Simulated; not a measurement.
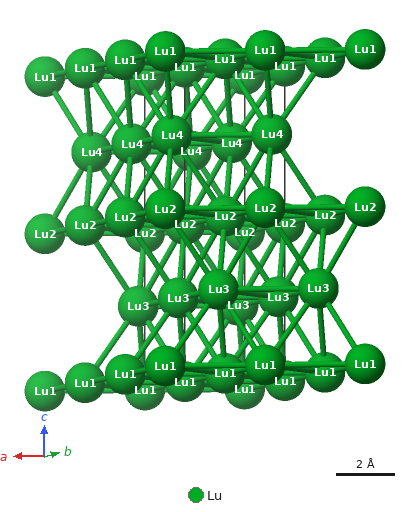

A crystal of Lu (built on the dhcp type), before the relaxation. A ball-and-stick model of the cell of the calculation, repeated 2 × 3 × 1 with one cell outlined, seen from a free direction.

All numbers below come from DFT r2SCAN, scalar-relativistic, plane waves, PAW.

Input file:
```yaml
crystal:
  lattice:
    - [3.4919759686, 0.0, 0.0]
    - [-1.7459879843, 3.0241398982, 0.0]
    - [0.0, 0.0, 10.9735929336]
  atoms:
    - { symbol: Lu, position: [0.0, 0.0, 0.0] }
    - { symbol: Lu, position: [0.0, 0.0, 0.5] }
    - { symbol: Lu, position: [0.3333333333, 0.6666666667, 0.25] }
    - { symbol: Lu, position: [0.6666666667, 0.3333333333, 0.75] }
basis:
  ecutwfc: 500
  ecutrho_ratio: 4
kpoints:
  mp_grid: { grid: [14, 14, 4] }
hamiltonian:
  xc: r2scan
scf:
  occupations: { method: gaussian, width: 0.05 }
output:
  forces: true
  stress: true
  eigenvalues: true
relax:
  f_tol: 0.02
  max_steps: 40
  cell: { stress_tol: 0.2, fix: [volume] }
```

Q: Predict the outcome.

A: The energy falls by 1.4 meV per atom in 1 accepted move (2 points after the start). All forces vanish by symmetry, so only the cell relaxes. Pressure: 0.07 GPa at the start and 0.02 GPa at the end. At 1 point the geometry stayed and the basis and grid were re-selected for the new cell (energy shift of less than 0.05 meV per atom at most each time). No atom moves by more than 0.005 Å relative to the cell. The drawn cell changes at constant volume: a = b 3.492 → 3.473 Å (−0.6 %), c 10.974 → 11.096 Å (+1.1 %). Some distances before and after: Lu1–Lu1 3.492 → 3.473 Å, Lu1–Lu3 3.405 → 3.423 Å. The space group stays P6_3/mmc (No. 194). The run took about 4 core-minutes on a shared host.

The structure at the end:

```
CELL_PARAMETERS angstrom
3.47259 0.00000 0.00000
-1.73629 3.00735 0.00000
0.00000 0.00000 11.09648
ATOMIC_POSITIONS crystal
Lu 0.00000 0.00000 0.00000
Lu 0.00000 0.00000 0.50000
Lu 0.33333 0.66667 0.25000
Lu 0.66667 0.33333 0.75000
```

After the run, drawn alike:

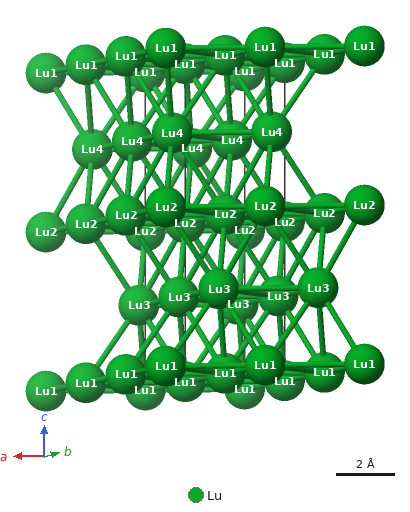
